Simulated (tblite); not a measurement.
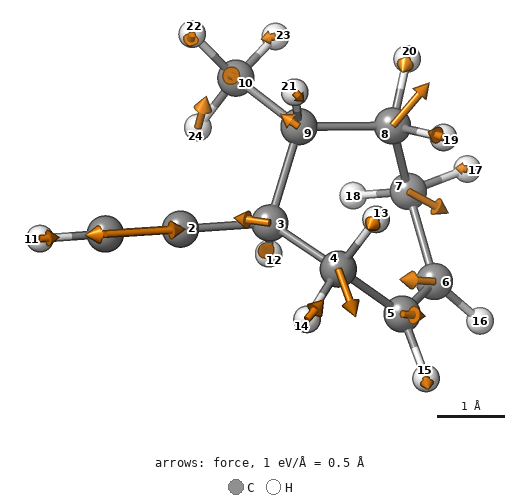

Starting geometry of C10H14 with the computed forces as orange arrows. A ball-and-stick model, seen at a tilt.

Theory: GFN2-xTB geometry optimisation, gas phase (tblite). 

Q: What follows when this structure is relaxed?

A: It isn't relaxed: the largest force vector, on a C atom, is 3.20 eV/Å. The final displacements have little in common with the starting forces (cosine between the two patterns 0.17). After 96 geometry steps the energy has fallen by 13.8 kcal/mol. An H atom moves most after the best rigid fit: 0.95 Å. Largest moves by element: H 0.95 Å, C 0.41 Å. Among the contacts that change: C–C 1.493 → 1.538 Å, C–H 1.123 → 1.088 Å, C–C 1.228 → 1.197 Å, C–C 1.519 → 1.540 Å. Bond angles that change, for instance: C–C–C 107.0° → 113.1°, C–C–C 107.8° → 113.2°, H–C–H 111.8° → 106.7°. Among other motions, torsion angles change about C–C by about 45°.

Cost: the GFN2-xTB geometry optimisation behind this (24 atoms in its input) took 0.63 s of wall time on one thread of Intel Xeon 6975P-C, with a peak memory of 0.18 GiB. The host was shared with other jobs, which can slow a run.
